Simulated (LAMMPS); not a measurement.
# How 67SiO₂–33BaO (mol %) glass is made in a simulation

131 atoms are held at 4000 K as a melt and then, over the shaded 74 ps, cooled to 300 K at 50 K/ps at fixed volume, with the pair potential of Pedone and co-workers (2006) in LAMMPS; after 10 ps more at zero pressure the cell has 3.58 g/cm³. Dots are single snapshots, and so few atoms make the temperature jump about.

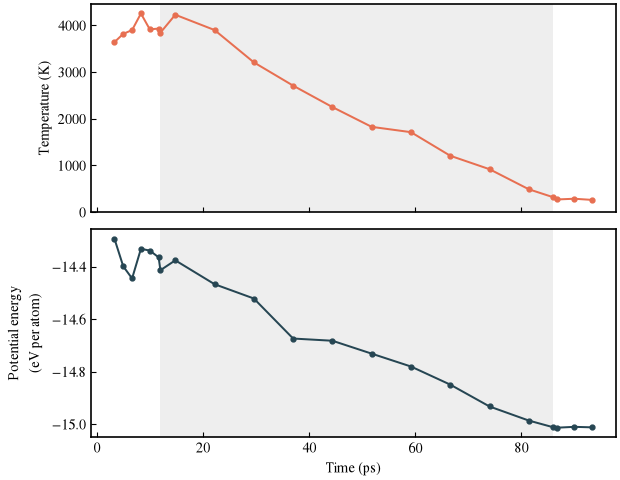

From the melt to the end the potential energy falls by 0.63 eV per atom. Atoms that swing about fixed places lose 3/2 k_B of it for each kelvin, 0.47 eV from the mean 3944 K of the melt to 275 K; the other 0.16 eV goes with the change of structure, and with the wider swings of a melt. 50 K/ps is 5 × 10¹³ K/s, far faster than a real melt is cooled.

The run (LAMMPS, preparing the cell, Ba16Si33O82, 131 atoms) took 64 s on 1 thread of Intel Xeon at 2.80GHz (Skylake/Cascade Lake), shared host.
